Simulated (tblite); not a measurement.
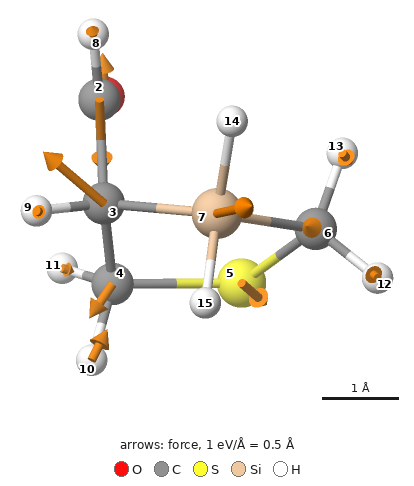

Starting geometry of C4H8OSSi with the computed forces as orange arrows. Style: ball-and-stick. Shown at a tilt.

Computed with GFN2-xTB geometry optimisation, gas phase in tblite 0.8.0. 

Q: Is this structure relaxed? If not, where do the atoms go?

A: It isn't relaxed: the largest force vector, on a C atom, is 2.49 eV/Å. The final displacements have little in common with the starting forces (cosine between the two patterns 0.06). After 146 geometry steps the energy has fallen by 13.7 kcal/mol. The atom that moves furthest after the best rigid fit is an H atom (1.53 Å). By element the largest moves are H 1.53 Å, S 1.15 Å, O 0.96 Å, C 0.73 Å, Si 0.47 Å. Near-neighbour distances that change, for instance: C–Si 1.845 → 1.940 Å, C–C 1.484 → 1.522 Å, C–H 1.126 → 1.090 Å, C–C 1.516 → 1.479 Å. Among the angles between lasting bonds that change: C–S–C 105.9° → 95.2°, O–C–C 115.9° → 126.1°, Si–C–H 106.1° → 113.0°. Groups turn about C–C by about 85°, C–S by about 75°, C–Si by about 60°. The run took 1.7 s on 1 thread of Arm Neoverse N1, on a shared host.
